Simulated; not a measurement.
**The stack of F-CC-F chair under H-CC-H chair, upper layer turned by 180° under a gate**

How does the stack of F-CC-F chair under H-CC-H chair, upper layer turned by 180° take up charge from its gate?

Method: plane-wave DFT, LDA, built-in PAW.

## 1. Starting point

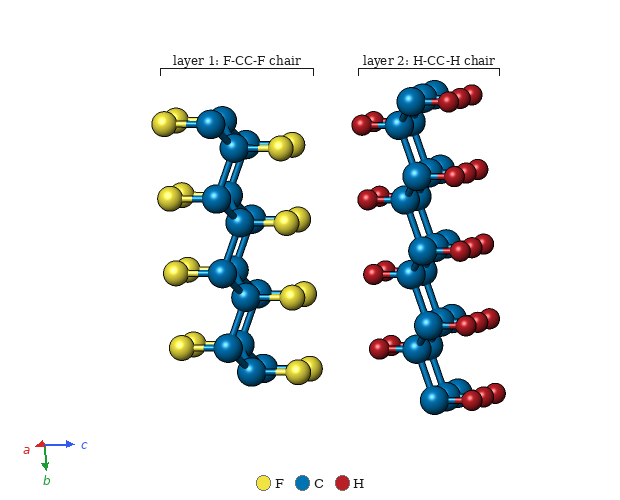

The cell as given, from the side, with the c axis across the page (fluorine yellow, carbon blue, hydrogen red). 2×4×1 cells are drawn. Some periodic images of atoms are drawn too.

The cell holds 8 atoms: 2 F, 4 C and 2 H. Its edges and angles: a = 2.508 Å, b = 2.508 Å, c = 26.313 Å, α = 90.0°, β = 90.0°, γ = 120.0°. Regions: layer 1: F-CC-F chair, 4 atoms (2 F and 2 C); layer 2: H-CC-H chair, 4 atoms (2 H and 2 C). Vacuum lies along c.

Coordinates:

```cif
data_structure
_symmetry_space_group_name_H-M 'P 1'
_symmetry_Int_Tables_number 1
_cell_length_a 2.5080
_cell_length_b 2.5080
_cell_length_c 26.3133
_cell_angle_alpha 90.000
_cell_angle_beta 90.000
_cell_angle_gamma 120.000
_cell_volume 143.34
loop_
_atom_site_label
_atom_site_type_symbol
_atom_site_fract_x
_atom_site_fract_y
_atom_site_fract_z
_atom_site_occupancy
F1 F 0.66667 0.33333 0.34203 1
C2 C 0.66667 0.33333 0.39258 1
C3 C 0.33333 0.66667 0.41183 1
F4 F 0.33333 0.66667 0.46238 1
H5 H 0.66667 0.33333 0.55739 1
C6 C 0.66667 0.33333 0.59805 1
C7 C 0.00000 0.00000 0.61730 1
H8 H 0.00000 0.00000 0.65797 1
```

## 2. Relaxing the slab

The starting cell is a guess, so the in-plane lattice and the atoms are relaxed first, with the slab cut off from its images along the normal. The program lengthens the vector along the normal by itself, so c and the volume that it reports differ from the typed ones.

Input file input.yaml:

```yaml
crystal:
  lattice:
    - [2.508, 0.0, 0.0]
    - [-1.254, 2.1719917127, 0.0]
    - [0.0, 0.0, 26.3133333333]
  atoms:
    - { symbol: F, position: [0.6666666667, 0.3333333333, 0.342031923] }
    - { symbol: C, position: [0.6666666667, 0.3333333333, 0.3925766405] }
    - { symbol: C, position: [0.3333333333, 0.6666666667, 0.411831771] }
    - { symbol: F, position: [0.3333333333, 0.6666666667, 0.4623764885] }
    - { symbol: H, position: [0.6666666667, 0.3333333333, 0.557385356] }
    - { symbol: C, position: [0.6666666667, 0.3333333333, 0.5980491513] }
    - { symbol: C, position: [0.0, 0.0, 0.6173042817] }
    - { symbol: H, position: [0.0, 0.0, 0.657968077] }
  periodic: [true, true, false]
kpoints:
  mp_grid: { grid: [18, 18, 1] }
hamiltonian:
  xc: lda
scf:
  occupations: { method: fermi_dirac, width: 0.05 }
  convergence: { dr2_threshold: 1.0e-09 }
relax:
  f_tol: 0.004
  max_steps: 90
  cell: {}
output:
  write_potential: true
  write_density: true
  volumetric_format: npy
```

Started as:

```console
dft run input.yaml --threads 4 --pin off --max-ram 6144MiB --backend cpu --events-out ev --progress --plain --runs-dir out
```

Numbers of over 12 decimals in the logs are rounded to 6 here.

The program printed:

```text
Warning: crystal.periodic: the lattice vector that does not repeat stood 0.000° off the slab's normal, 26.313 Å along it as the deck builds it. The run solves the slab on a vector along the normal, 40.427 Å long, with every atom where it was (on the deck's vector they left 18.00 Å outside them, and the widest stretch free of ions among them is 2.50 Å). A fractional position that the run reports is one of the run's ce [...]
Warning: relax.cell: scf.convergence.dr2_threshold = 1e-9 eV is looser than the 2.38536688762e-10 eV advised for a relaxation that steers and ends on the stress (1e-10 eV for each atom of the cell: 8, times the square of relax.cell.stress_2d_tol = 0.05 N/m over 18.3 Å (the atoms' height at the walk's start and 5 Å past either face), 2.730e-2 GPa, over a crystal's default 0.05). What an SCF threshold leaves in a stress goes as its square root, and in the free energy as the threshold itself, and one threshold admits the most on a small cell: [figures from the program's tests cut] Set scf.convergence.dr2_threshold to 2.38536688762e-10 eV or tighter. [rest of the remark cut]
crystal.periodic: the lattice vector that does not repeat stood 0.000° off the slab's normal, 26.313 Å along it as the deck builds it. The run solves the slab on a vector along the normal, 40.427 Å long, with every atom where it was (on the deck's vector they left 18.00 Å outside them, and the widest stretch free of ions among them is 2.50 Å). A fractional position that the run reports is one of the run's cell, which [...]
Engine: dft, aarch64-unknown-linux-gnu
Pseudopotentials: kind: paw
Pseudopotential: F, paw, valence charge 7, recommended cutoff 420 eV (normal), F.paw
Pseudopotential: C, paw, valence charge 4, recommended cutoff 420 eV (normal), C.paw
Pseudopotential: H, paw, valence charge 1, recommended cutoff 420 eV (normal), H.paw
Functional definition: SPW92
  exchange = slater_x
  correlation = pw_c
Crystal: 8 atoms, lattice volume = 220.218 Å³
Basis set: ecut = 420 eV, 4305 PW (Γ)
Bands: 24, of which v1, the nominal top of the filled ones, is band 16 counted from 1 (15 counted from 0)
Symmetry: 6 space group operations
Space group: P3m1 (ITA 156), of the structure as read, at distance tolerance 6.0e-5 Å
k-points: 37 of 324 (time reversal used)
Non-local potential: F, projectors of the file, l = 0: 2, l = 1: 2, l = 2: 1
Non-local potential: C, projectors of the file, l = 0: 2, l = 1: 2, l = 2: 1
Non-local potential: H, projectors of the file, l = 0: 2, l = 1: 1
PAW form: soft (Blöchl's): semilocal exchange-correlation on the pseudo side does not see the compensation charge
PAW frozen core: F, regenerated for the run's functional, and the local potential with it (the file was generated under x = pbe(κ = 0.804, μ = 0.219515), c = pbe(β = 0.066725))
PAW frozen core: C, regenerated for the run's functional, and the local potential with it (the file was generated under x = pbe(κ = 0.804, μ = 0.219515), c = pbe(β = 0.066725))
PAW one-centre angular grid: F, 110 points (default); XC on 64 Gauss nodes
PAW one-centre angular grid: C, 110 points (default); XC on 64 Gauss nodes
PAW one-centre angular grid: H, 110 points (default); XC on 64 Gauss nodes
Initial density: superposition of atomic densities (neutral atoms: chi_scale 0, normalization atom), corrected by the library's trained network
Initial wavefunctions: pseudopotential atomic-orbital guess
Functional: x = slater, c = lda
SCF iter   1: F=—  HF=-2589.056043 eV  |F-HF|=—  |Δ(HF+E_count)|=         —  Δρ=7.22e-3  dr2=1.72e-1  ethr=1.77e-3  ⟨swp⟩=12.1  Hψ=7415  notcnv=0  defer=30
preconditioner: auto → Resta (q_TF=auto, 1.978 Å⁻¹)  ε∞=1.6  [insulator: Δε(μ)=2.601 eV  Ē_g=17.820 eV  σ=0.050 eV  W_gap=1.00  n_scr=24 (ndim 8)  ℏωp=14.2 eV  f_vac=0.729  D(μ)=0.00/eV (n_scr^D=0)  ε∞_Penn≈1.6  vacuum switching on, ρ_ref=2.3e-2 e/Å³]
SCF iter   2: F=—  HF=-2588.990928 eV  |F-HF|=—  |Δ(HF+E_count)|=   6.51e-2  Δρ=2.91e-3  dr2=2.52e-2  ethr=5.38e-4  ⟨swp⟩=4.3  Hψ=2100  notcnv=0  defer=100
SCF iter   3: F=—  HF=-2588.982043 eV  |F-HF|=—  |Δ(HF+E_count)|=   8.89e-3  Δρ=1.70e-3  dr2=7.64e-3  ethr=7.87e-5  ⟨swp⟩=4.2  Hψ=2354  notcnv=0  defer=101
SCF iter   4: F=—  HF=-2588.980327 eV  |F-HF|=—  |Δ(HF+E_count)|=   1.72e-3  Δρ=7.16e-4  dr2=1.04e-3  ethr=2.39e-5  ⟨swp⟩=3.2  Hψ=1754  notcnv=0  defer=101
SCF iter   5: F=—  HF=-2588.980216 eV  |F-HF|=—  |Δ(HF+E_count)|=   1.11e-4  Δρ=2.99e-4  dr2=1.52e-4  ethr=3.25e-6  ⟨swp⟩=2.9  Hψ=1645  notcnv=0  defer=101
SCF iter   6: F=—  HF=-2588.980199 eV  |F-HF|=—  |Δ(HF+E_count)|=   1.64e-5  Δρ=7.87e-5  dr2=1.32e-5  ethr=4.74e-7  ⟨swp⟩=2.8  Hψ=1526  notcnv=0  defer=101
SCF iter   7: F=—  HF=-2588.980208 eV  |F-HF|=—  |Δ(HF+E_count)|=   8.70e-6  Δρ=2.92e-5  dr2=2.53e-5  ethr=4.11e-8  ⟨swp⟩=3.1  Hψ=1590  notcnv=0  defer=101
SCF iter   8: F=—  HF=-2588.980203 eV  |F-HF|=—  |Δ(HF+E_count)|=   5.19e-6  Δρ=1.06e-5  dr2=9.95e-7  ethr=4.11e-8  ⟨swp⟩=2.2  Hψ=967  notcnv=0  defer=101
SCF iter   9: F=—  HF=-2588.980230 eV  |F-HF|=—  |Δ(HF+E_count)|=   2.68e-5  Δρ=3.68e-6  dr2=1.00e-7  ethr=3.11e-9  ⟨swp⟩=2.8  Hψ=1591  notcnv=0  defer=101
SCF iter  10: F=—  HF=-2588.980230 eV  |F-HF|=—  |Δ(HF+E_count)|=   1.66e-8  Δρ=9.03e-7  dr2=2.29e-9  ethr=3.14e-10  ⟨swp⟩=2.9  Hψ=1416  notcnv=0  defer=101
SCF iter  11: F=-2588.980230 eV  HF=-2588.980230 eV  |F-HF|=1.94e-10  |Δ(HF+E_count)|=  7.23e-11  Δρ=4.62e-7  dr2=3.86e-10  ethr=3.13e-12  ⟨swp⟩=11.0  Hψ=6338  notcnv=0
SCF 1 converged in 11 iterations: F = -2588.980230 eV  dr2 = 3.86e-10
  greatest PAW one-centre occupation: 0.930 electrons in one spin orbital (limit 2), on the F atom at site 0 (counted from 0), in its partial waves of l = 0
relax step   1: F+E_penalty+E_count = -2588.98022958 eV  Δ(F+E_penalty+E_count) = +0.000e0 eV  max|allowed force component| = 2.877e0 eV/Å  Δτ_max = 0.0000 Å  P = +4.692 N/m  Ω = 220.218 Å³  fix = [c, alpha, beta]  reactions: c +0.000 N/m  (11 SCF iters, accepted)
Crystal: 8 atoms, lattice volume = 224.197 Å³
Basis set: ecut = 420 eV, 4413 PW (Γ)
Initial density: handed on by an earlier stage of this run
Initial wavefunctions: those handed on with the density
iter 1 solved again at ethr=9.06e-4 eV; its pass at ethr=3.10e-3 eV (dr2=2.90e-1 eV) is discarded
SCF iter   1: F=—  HF=-2589.166949 eV  |F-HF|=—  |Δ(HF+E_count)|=         —  Δρ=2.05e-2  dr2=2.91e-1  ethr=9.06e-4  ⟨swp⟩=2.9  Hψ=6447  notcnv=0  defer=3
[...]
relax step   3: F+E_penalty+E_count = -2589.11286036 eV  Δ(F+E_penalty+E_count) = -1.613e-2 eV  max|allowed force component| = 2.171e-1 eV/Å  Δτ_max = 0.0810 Å  P = -0.294 N/m  Ω = 224.106 Å³  energy of the carried Pulay correction = -8.363e-3 eV  fix = [c, alpha, beta]  reactions: c -0.000 N/m  (10 SCF iters, accepted)
[...]
relax step   4: F+E_penalty+E_count = -2589.11336256 eV  Δ(F+E_penalty+E_count) = -5.022e-4 eV  max|allowed force component| = 7.674e-2 eV/Å  Δτ_max = 0.0028 Å  P = -0.301 N/m  Ω = 224.164 Å³  energy of the carried Pulay correction = -8.487e-3 eV  fix = [c, alpha, beta]  reactions: c -0.000 N/m  (7 SCF iters, accepted)
[...]
relax step   5: F+E_penalty+E_count = -2589.11388644 eV  Δ(F+E_penalty+E_count) = -5.239e-4 eV  max|allowed force component| = 6.799e-3 eV/Å  Δτ_max = 0.0024 Å  P = -0.023 N/m  Ω = 223.976 Å³  energy of the carried Pulay correction = -8.086e-3 eV  fix = [c, alpha, beta]  reactions: c -0.000 N/m  (7 SCF iters, accepted)
[...]
relax step   6: F+E_penalty+E_count = -2589.11392629 eV  Δ(F+E_penalty+E_count) = -3.985e-5 eV  max|allowed force component| = 8.392e-4 eV/Å  Δτ_max = 0.0004 Å  P = +0.001 N/m  Ω = 223.958 Å³  energy of the carried Pulay correction = -8.048e-3 eV  fix = [c, alpha, beta]  reactions: c +0.000 N/m  (6 SCF iters, accepted)
[...]
relax step   7: F+E_penalty+E_count = -2589.12267334 eV  Δ(F+E_penalty+E_count) = -8.747e-3 eV  max|allowed force component| = 2.454e-3 eV/Å  Δτ_max = 0.0000 Å  P = +0.287 N/m  Ω = 223.958 Å³  fix = [c, alpha, beta]  reactions: c +0.000 N/m  stress off target by 2.87e-1 N/m on what of the cell is left free  SCF on the basis re-selected at this cell (its energy is not comparable with the rows above)  (6 SCF iters)
[...]
relax step   8: F+E_penalty+E_count = -2589.12228833 eV  Δ(F+E_penalty+E_count) = +3.850e-4 eV  max|allowed force component| = 1.683e-3 eV/Å  Δτ_max = 0.0002 Å  P = +0.014 N/m  Ω = 224.162 Å³  energy of the carried Pulay correction = -4.322e-4 eV  fix = [c, alpha, beta]  reactions: c +0.000 N/m  (6 SCF iters, accepted)
iter 1 solved again at ethr=4.03e-7 eV; its pass at ethr=3.10e-3 eV (dr2=1.29e-4 eV) is discarded
SCF iter   1: F=—  HF=-2589.122776 eV  |F-HF|=—  |Δ(HF+E_count)|=         —  Δρ=8.13e-6  dr2=2.15e-8  ethr=4.03e-7  ⟨swp⟩=5.5  Hψ=11048  notcnv=0
eigensolver tolerance schedule: the retry pair's looser diagonalisation over-reported the residual by 5997.66 of it (diagonalisation noise at 3.53 of the residual, at the tolerance the schedule requests for it); recorded, not acted on — ethr = c·dr2/N_el stays at c = 1.0e-1
preconditioner: auto → Resta (q_TF=auto, 1.972 Å⁻¹)  ε∞=1.7  [insulator: Δε(μ)=0.267 eV  Ē_g=15.593 eV  σ=0.050 eV  W_gap=0.86  n_scr=24 (ndim 8)  ℏωp=13.1 eV  f_vac=0.738  D(μ)=0.02/eV (n_scr^D=0)  ε∞_Penn≈1.7  vacuum switching on, ρ_ref=1.8e-2 e/Å³]
SCF iter   2: F=—  HF=-2589.122810 eV  |F-HF|=—  |Δ(HF+E_count)|=   3.36e-5  Δρ=3.67e-6  dr2=5.07e-9  ethr=6.71e-11  ⟨swp⟩=5.0  Hψ=2782  notcnv=0
SCF iter   3: F=—  HF=-2589.122810 eV  |F-HF|=—  |Δ(HF+E_count)|=   1.00e-9  Δρ=1.24e-6  dr2=2.23e-9  ethr=1.58e-11  ⟨swp⟩=3.1  Hψ=1685  notcnv=0
SCF iter   4: F=-2589.122810 eV  HF=-2589.122810 eV  |F-HF|=9.09e-13  |Δ(HF+E_count)|=  4.09e-10  Δρ=3.01e-7  dr2=2.38e-10  ethr=3.13e-12  ⟨swp⟩=17.7  Hψ=7909  notcnv=0
SCF 9 converged in 4 iterations: F = -2589.122810 eV  dr2 = 2.38e-10
relax step   9: F+E_penalty+E_count = -2589.12280955 eV  Δ(F+E_penalty+E_count) = -5.212e-4 eV  max|allowed force component| = 1.776e-3 eV/Å  Δτ_max = 0.0000 Å  P = +0.023 N/m  Ω = 224.162 Å³  fix = [c, alpha, beta]  reactions: c +0.000 N/m  stress off target by 2.26e-2 N/m on what of the cell is left free  SCF on the basis re-selected at this cell (its energy is not comparable with the rows above)  (4 SCF iters)
basis re-selected at this cell: Δ(F+E_penalty+E_count) = -5.212e-4 eV, ΔP = +0.009 N/m vs the last step (what re-selecting the basis moved, of the pressure what is left beyond the Pulay correction that the steps carried, after the strain that the cell walked since its last selection, with what the two solves' SCF thresholds leave and, on support functions, any second-order correction that the steps lacked; it is no m [...]
WARN: The output density's exchange-correlation potential varies sharply where the density is thin. Do not read a vacuum level from v_tot or v_xc, or from such a field of the output density. On a cell that repeats whose density bears no net charge and no dipole along the vacuum's axis use v_es (v_loc + v_h of the components); under efield.dipole_correction with no amplitude use v_es + v_field, which holds any externa [...]
SCF converged after 4 iterations
Free energy (F): -2589.122810 eV
Harris-Foulkes:  -2589.122810 eV  (|F-HF|=9.09e-13)
Internal energy: -2589.122537 eV  (E = F + TS)
E sigma→0 (E₀):  -2589.122673 eV
Entropy (-TS):   -0.000273 eV (-0.034 meV/atom)
Fermi energy:    -4.884580 eV
--- Per-component energies (eV) ---
  E_band       = -510.458862
  E_kinetic    = 804.483580
  E_local      = -119848.091942  (includes V_loc(G=0)·N_el)
  E_nonlocal   = 266.040035
  E_hartree    = 59447.303794
  E_xc         = -364.355514
  E_vxc        = -462.208431  (∫ρ·V_xc dr)
  E_paw        = -742.957861  (= ΣΔE_a)
  E_vpaw       = -165.291843  (= ΣTr[D̂ρ^β])
  E_aug_tail   = 0.001428  (compensation charges beyond the density's cutoff)
  E_ewald      = 57847.976111
  E_core_change = 0.477833  (= ΣΔE_core)
  E_smearing   = -0.000273  (= −TS)
  E_closure    = -0.000000  (closes the sum)
  Σ components = -2589.122810   (vs F -2589.122810, Δ=0.00e0)
--- Forces (eV/Å), atoms counted from 1 ---
  atom   1  F      0.00000000    -0.00000000     0.00014408
  atom   2  C      0.00000000     0.00000000    -0.00128652
  atom   3  C      0.00000000    -0.00000000    -0.00055597
  atom   4  F     -0.00000000     0.00000000     0.00136678
  atom   5  H      0.00000000     0.00000000     0.00024339
  atom   6  C     -0.00000000    -0.00000000    -0.00123734
  atom   7  C     -0.00000000     0.00000000     0.00167216
  atom   8  H      0.00000000    -0.00000000    -0.00117682
  max |Σ_I F_I| component: 8.30e-4 eV/Å
--- 2D stress c σ (N/m, compression-positive) ---
        0.022592      -0.000000      -0.000000
       -0.000000       0.022592       0.000000
       -0.000000       0.000000       0.000000
  P = ½ c Tr σ = 0.0226 N/m
--- Band table (eV; the first three rows and the last of 37) ---
  k-point 0: bands = [... 12 lower, -7.8362, -7.6641, -5.0365, -5.0365, -4.7696, -1.0838, -0.2291, -0.2216, ... 4 higher]
  k-point 1: bands = [... 12 lower, -7.9219, -7.6269, -5.3863, -5.1867, -4.5844, -0.9981, -0.2122, -0.1038, ... 4 higher]
  k-point 2: bands = [... 12 lower, -8.1409, -7.5306, -6.3087, -5.5830, -4.1563, -0.7515, -0.1233, 0.1947, ... 4 higher]
  k-point 36: bands = [... 12 lower, -11.8149, -11.2069, -8.8806, -8.8787, 1.1846, 1.3041, 2.9123, 2.9554, ... 4 higher]
  the weakly bound empty levels are not read free of the cell's end (no_gap_told)
--- Relaxed structure (7 steps of the walk, 7 accepted, 2 SCFs on fresh bases) ---
  F+E_penalty+E_count = -2589.12280955 eV   max|allowed force component| = 1.776e-3 eV/Å   (the final SCF, on the basis selected at the relaxed cell)
  cell:  # Å, volume = 224.1620 Å³
    - [2.530357, 0, 0]
    - [-1.265178, 2.191353, 0]
    - [0, 0, 40.426667]
  atoms:
    - { symbol: F, position: [0.666667, 0.333333, 0.225550] }
    - { symbol: C, position: [0.666667, 0.333333, 0.259014] }
    - { symbol: C, position: [0.333333, 0.666667, 0.271224] }
    - { symbol: F, position: [0.333333, 0.666667, 0.304731] }
    - { symbol: H, position: [0.666667, 0.333333, 0.359081] }
    - { symbol: C, position: [0.666667, 0.333333, 0.386663] }
    - { symbol: C, position: [2.1372588187212436e-17, 1.5034270125670836e-17, 0.397719] }
    - { symbol: H, position: [2.4711018418022858e-17, 1.503427012567085e-17, 0.425306] }
```

Elapsed: 36 s, on 4 threads of Arm Neoverse V2, shared host; peak memory 0.54 GiB.

Step by step:

```
step  energy less that of the first step (eV)  largest force component (eV/Å)  volume (Å³)
   1                                   0.0000                          2.8773       220.22
   2                                  -0.1165                          0.5984       224.20
   3                                  -0.1326                          0.2171       224.11
   4                                  -0.1331                          0.0767       224.16
   5                                  -0.1337                          0.0068       223.98
   6                                  -0.1337                          0.0008       223.96
  7*                                  -0.1424                          0.0025       223.96
   8                                  -0.1421                          0.0017       224.16
  9*                                  -0.1426                          0.0018       224.16
```

Relaxation steps marked * repeat the geometry before them on a plane-wave basis chosen anew for their cell, so energy and pressure can jump there.

Forces are held to the 6 operations that the run works with; a distortion that breaks them can't arise in this run.

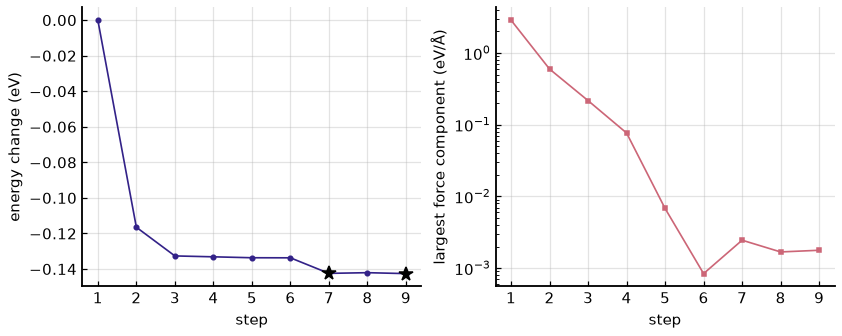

Energy and largest force along the relaxation. Stars mark steps on a basis chosen anew.

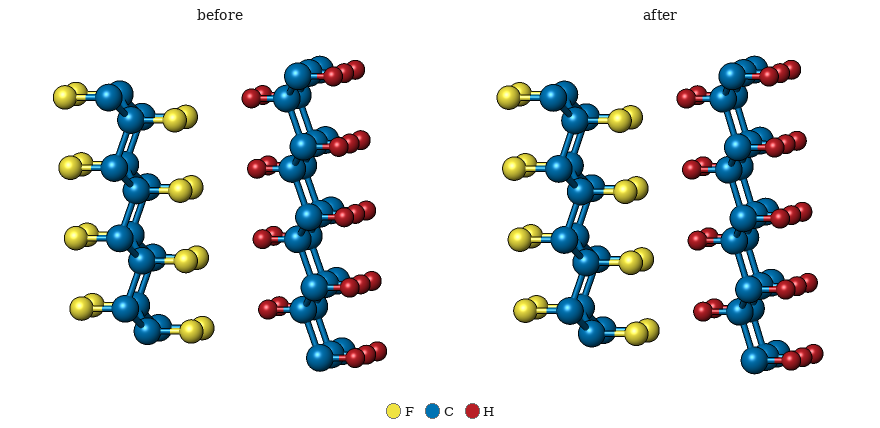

Before and after, at one scale.

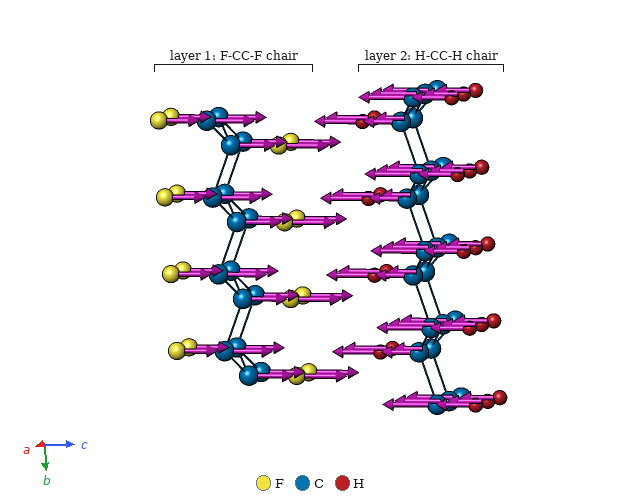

Displacements in the relaxation, exaggerated, measured against the changing cell; the longest in the cell stands for 0.16 Å. 2×4×1 cells are drawn. Some periodic images of atoms are drawn too.

```
cell as run  before  after  change
      a (Å)   2.508  2.530  +0.9 %
      b (Å)   2.508  2.530  +0.9 %
```

The atoms that moved most (Å, along periodic axes as changes of fractional coordinates times the final cell, across vacuum about the mean position):

```
atom     dx     dy      dz  length
  C7  0.000  0.000  -0.165   0.165
  F4  0.000  0.000   0.153   0.153
  H5  0.000  0.000  -0.150   0.150
  C2  0.000  0.000   0.141   0.141
  C3  0.000  0.000   0.128   0.128
  H8  0.000  0.000  -0.120   0.120
  F1  0.000  0.000   0.118   0.118
  C6  0.000  0.000  -0.105   0.105
```

Final coordinates:

```cif
data_structure
_symmetry_space_group_name_H-M 'P 1'
_symmetry_Int_Tables_number 1
_cell_length_a 2.5304
_cell_length_b 2.5304
_cell_length_c 40.4267
_cell_angle_alpha 90.000
_cell_angle_beta 90.000
_cell_angle_gamma 120.000
_cell_volume 224.16
loop_
_atom_site_label
_atom_site_type_symbol
_atom_site_fract_x
_atom_site_fract_y
_atom_site_fract_z
_atom_site_occupancy
F1 F 0.66667 0.33333 0.22555 1
C2 C 0.66667 0.33333 0.25901 1
C3 C 0.33333 0.66667 0.27122 1
F4 F 0.33333 0.66667 0.30473 1
H5 H 0.66667 0.33333 0.35908 1
C6 C 0.66667 0.33333 0.38666 1
C7 C 0.00000 0.00000 0.39772 1
H8 H 0.00000 0.00000 0.42531 1
```

Numbers from this step:

- energy at zero smearing: -2589.1227 eV

The lattice constant a goes from 2.508 to 2.530 Å.

(Part 1 of 4 ends here.)

[Logs are printed without paths, hosts, clocks, repeated set-up lines and the standing remarks that a program may print on its own settings, such as how far it seeks lower states.]

[Hosts, paths, dates, database ids (printed as entryN), source tags and the programs' standing remarks are cut or masked in the printed files.]

[Maps of the electrostatic potential energy from the program leave out the sawtooth potential of an applied field or a dipole correction, so their vacuum need not be flat; planar profiles and work functions include it.]
